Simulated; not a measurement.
A series of calculations on SiHCl3 and related structures

Part 1: Relaxation

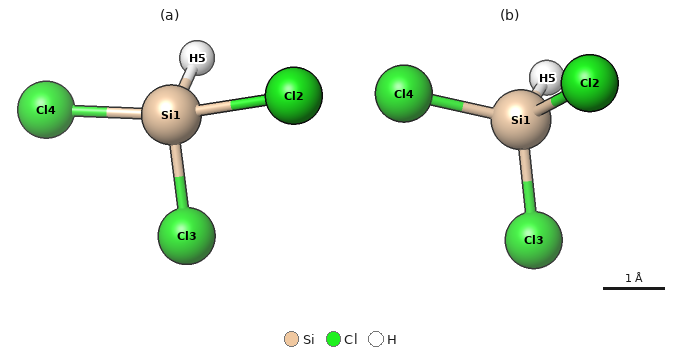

The structure of SiHCl₃ before (left) and after (right) a relaxation, at one scale.

A ball-and-stick model, seen at a tilt.

The calculation used RKS PBE0-D4/def2-TZVP. Set-up: force threshold 0.005 eV/Å; at most 200 steps.

What changed between the two?

Answer. Cl2 moves most after the best rigid fit: 0.83 Å. Largest moves by element: Cl 0.83 Å, H 0.58 Å, Si 0.32 Å. Among the contacts that change: Si1–Cl2 2.275 → 2.030 Å, Si1–Cl4 2.167 → 2.030 Å, Si1–Cl3 2.040 → 2.030 Å, Si1–H5 1.465 → 1.469 Å. Bond angles that change, for instance: Cl2–Si1–Cl4 166.1° → 109.5°, Cl2–Si1–H5 87.1° → 109.4°, Cl4–Si1–H5 93.4° → 109.4°. After 7 geometry steps the energy has fallen by 211.1 kJ/mol. The largest force component goes from 2.2 to 0.00026 eV/Å.

Part 2: Relaxation

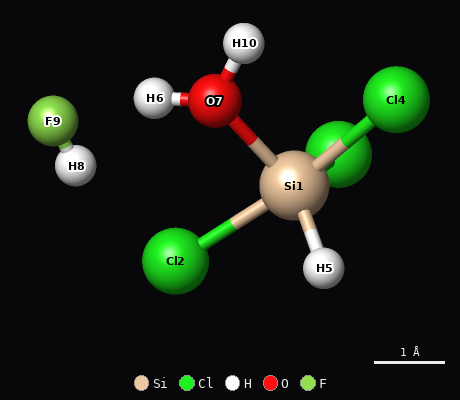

SiH₄OCl₃F (started from a transition state, displaced along its imaginary mode), before the relaxation. Style: ball-and-stick. Shown at a tilt.

Level of theory: RKS PBE0-D4/def2-TZVP.

The input:
```yaml
crystal:
  periodic: [false, false, false]
  atoms:
    - {symbol: Si, position_ang: [-0.076036, 0.787108, -0.776042]}
    - {symbol: Cl, position_ang: [1.287201, -0.812255, -1.176878]}
    - {symbol: Cl, position_ang: [-1.528255, 0.106557, -2.054160]}
    - {symbol: Cl, position_ang: [-1.281628, 2.403881, 0.076248]}
    - {symbol: H, position_ang: [0.986309, 1.726881, -1.174021]}
    - {symbol: H, position_ang: [0.049984, -0.714013, 1.136863]}
    - {symbol: O, position_ang: [-0.218545, 0.127166, 0.915435]}
    - {symbol: H, position_ang: [0.972159, -1.988398, 0.435212]}
    - {symbol: F, position_ang: [0.734517, -2.166868, 1.156176]}
    - {symbol: H, position_ang: [-0.925605, 0.530140, 1.461166]}
basis:
  gaussian: {orbitals: def2-TZVP}
hamiltonian: {xc: pbe0, dispersion: d4}
relax: {f_tol: 0.005, max_steps: 200}
```

Command:
```bash
dft run in.yaml --threads 8 --pin off --events-out ev --progress --plain --max-ram 19148MiB
```

Predict the outcome.

Answer. F9 moves most after the best rigid fit: 0.26 Å. Largest moves by element: F 0.26 Å, Cl 0.22 Å, H 0.16 Å, O 0.13 Å, Si 0.07 Å. Among the contacts that change: H8–F9 0.780 → 0.968 Å, Si1–Cl2 2.139 → 2.275 Å, H6–O7 0.910 → 1.007 Å, Cl2–H8 2.020 → 1.931 Å. Among the angles between lasting bonds that change: Si1–O7–H10 115.1° → 110.8°, Cl2–Si1–O7 87.3° → 84.2°, H5–Si1–O7 122.6° → 124.9°. After 13 accepted moves (16 points after the start) the energy has fallen by 32.1 kcal/mol. Largest force component: 15 eV/Å at the start, 0.0037 eV/Å at the end. The line search rejected the trial steps at points 2, 6, 10 of the run, counted from 0. The run took 53 s on 8 threads of Arm Neoverse V2, with other jobs on the host.

Final geometry:

```xyz
10

Si   -0.0847    0.8424   -0.7405
Cl    1.4774   -0.7760   -1.0804
Cl   -1.4693   -0.0459   -1.9474
Cl   -1.3629    2.3966    0.0635
H     0.8991    1.7973   -1.2555
H     0.0563   -0.7708    1.1543
O    -0.1175    0.2002    0.9495
H     0.9438   -2.0380    0.2807
F     0.4834   -2.2256    1.1111
H    -0.8255    0.6199    1.4647
```

The end point in the same view:

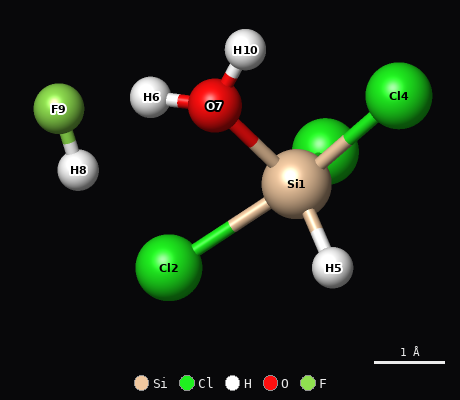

Part 3: Reaction

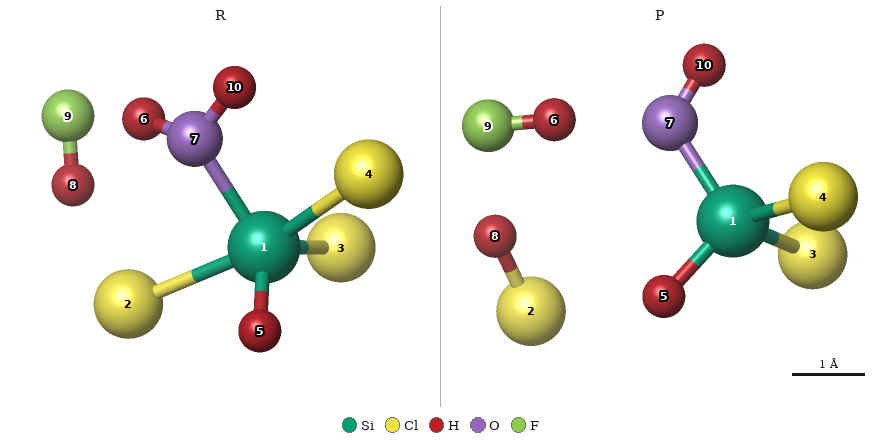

Reactant (R) and product (P) of one elementary step of SiH$_{4}$OCl$_{3}$F. The picture is a ball-and-stick view, seen at a tilt.

Stationary points at PBE0-D4/def2-TZVP, single-point energies with CCSD(T)/CBS, CAM-B3LYP-D4, PBE0-D4, wB97X-V, wB97M-V, BHLYP-D4 (def2-TZVPP where no basis is named). The energies are electronic, without zero-point or thermal terms, and both ends are the minima reached downhill from the saddle, with any fragments still in contact. CCSD(T)/CBS stands for a frozen-core estimate: MP2 correlation extrapolated from def2-TZVPP and def2-QZVPP, CCSD(T) minus MP2 from the smaller set.

R:
```xyz
10

Si   -0.0822    0.8442   -0.7387
Cl    1.4753   -0.7779   -1.0819
Cl   -1.4692   -0.0376   -1.9477
Cl   -1.3561    2.4003    0.0684
H     0.9043    1.7975   -1.2515
H     0.0540   -0.7734    1.1526
O    -0.1170    0.1985    0.9499
H     0.9380   -2.0412    0.2764
F     0.4770   -2.2293    1.1064
H    -0.8239    0.6191    1.4660
```

P:
```xyz
10

Si   -0.5065    1.1913   -0.4850
Cl    1.5593   -1.9534   -1.4668
Cl   -1.6317    0.5190   -2.0304
Cl   -1.1414    3.0606    0.0041
H     0.9219    1.1899   -0.8037
H     0.4249   -0.8560    1.3739
O    -0.6953    0.2048    0.8246
H     1.5478   -1.9625   -0.1724
F     1.1004   -1.4902    1.5692
H    -1.5793    0.0967    1.1866
```

### What is the transition state like, and how high is the barrier?

Counted by bonded pieces, R holds HF + SiH₃Cl₃O and P holds HCl + HF + SiH₂Cl₂O. From R over the saddle to P, bonds form: Cl2–H8 (1.93 → 1.59 → 1.29 Å), H6–F9 (1.52 → 1.20 → 0.95 Å). Bonds break: Si1–Cl2 (2.27 → 2.57 → 3.89 Å), H6–O7 (1.01 → 1.13 → 1.64 Å), H8–F9 (0.97 → 1.10 → 1.86 Å). The saddle has one imaginary mode, 574i cm⁻¹. With CCSD(T)/CBS the barrier is 5.0 kcal/mol from R and 21.5 kcal/mol from P, and P lies 16.5 kcal/mol below R.

```
       level  barrier from R (kcal/mol)  barrier from P (kcal/mol)  P less R (kcal/mol)
 CCSD(T)/CBS                        5.0                       21.5                −16.5
CAM-B3LYP-D4                        2.5                       19.8                −17.3
     PBE0-D4                        2.8                       16.0                −13.2
     wB97X-V                        3.7                       19.8                −16.1
     wB97M-V                        4.1                       18.6                −14.5
    BHLYP-D4                        4.7                       23.7                −19.0
```

Against CCSD(T)/CBS, BHLYP-D4 comes closest on the barrier from R (−0.4 kcal/mol) and CAM-B3LYP-D4 misses most (−2.5 kcal/mol).

Saddle geometry:

```xyz
10

Si   -0.2072    0.8916   -0.6735
Cl    1.4324   -1.0275   -1.1302
Cl   -1.4799    0.0515   -2.0091
Cl   -1.3621    2.5105    0.0333
H     0.9762    1.6215   -1.1144
H     0.0982   -0.9154    1.1358
O    -0.2377    0.1380    0.8885
H     1.0457   -1.8259    0.1940
F     0.5786   -2.0190    1.1747
H    -0.8440    0.5749    1.5009
```

The saddle point in the same view, with dashed sticks for the bonds that form or break:

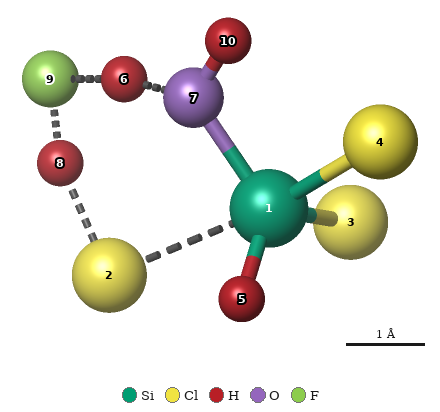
